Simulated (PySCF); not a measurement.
```xyz
8
charge 0, multiplicity 1
Ga   -0.8632    0.2995   -0.6595
H    -0.2172   -0.0587   -2.0583
H    -0.9497    1.8260   -0.2544
H    -1.9561   -0.6834   -0.0763
H     1.5610   -0.6304    0.0499
N     0.7939   -0.2756    0.6086
H     0.5117   -0.9994    1.2589
H     1.1283    0.5186    1.1413
```

Describe the molecule in this file.

It has 8 atoms: 1 gallium, 6 hydrogen and 1 nitrogen (GaH6N). This geometry has C3v symmetry. Coordination: 1 Ga tetrahedral; 1 N tetrahedral.

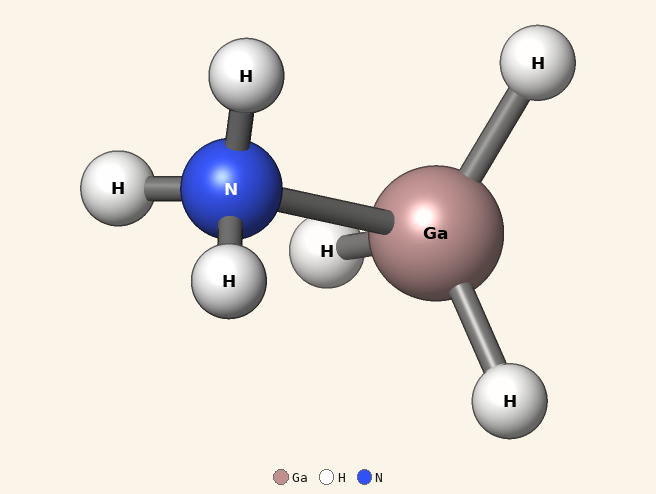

Figure made from data computed with PySCF.

Run time: the BLYP-D4/def2-TZVPP run behind this (8 atoms in its input) took 6.8 s of wall time on 4 threads of Arm Neoverse V1. The host was shared with other jobs, which can slow a run.
